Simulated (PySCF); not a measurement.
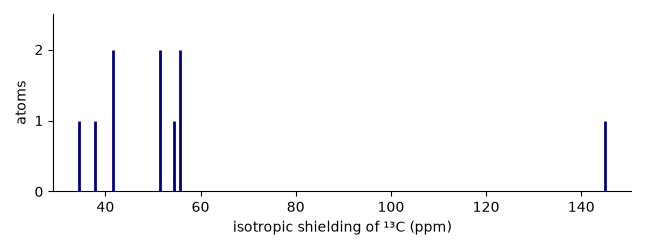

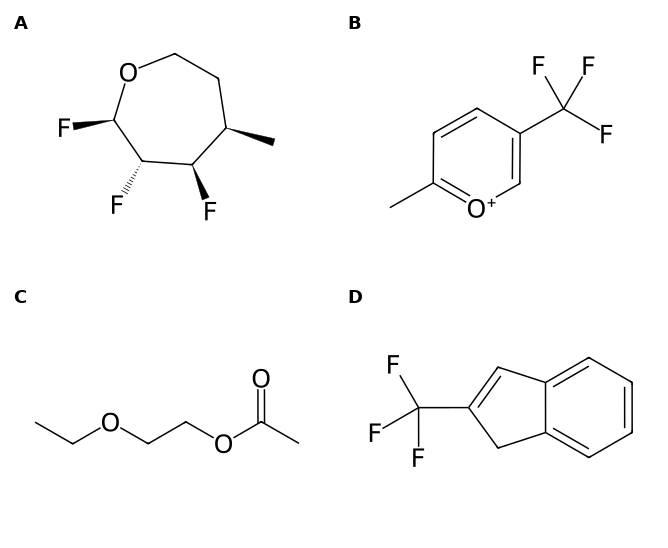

The sticks are computed shieldings of one of the molecules, for one fixed geometry (PBE0-D3(BJ)/def2-SVP) with near-equal lines merged to their mean. Low shielding means a high chemical shift. Method: GIAO PBE0/pcSseg-1 NMR shielding, non-relativistic, IEF-PCM cyclohexane (PySCF 2.14.0).

> Match the spectrum to a structure.

D, `FC(F)(F)C1=Cc2ccccc2C1`. Its 10 C atoms give lines at 34.6, 37.8, 41.7 (2 atoms), 51.5 (2 atoms), 54.5, 55.8 (2 atoms), 145.0 ppm.

Run times: 4 timed runs behind this (PBE0/pcSseg-1 NMR shielding; inputs of 17 to 22 atoms) took 1.9 to 2.9 min of wall time each, on one thread (processor not recorded).
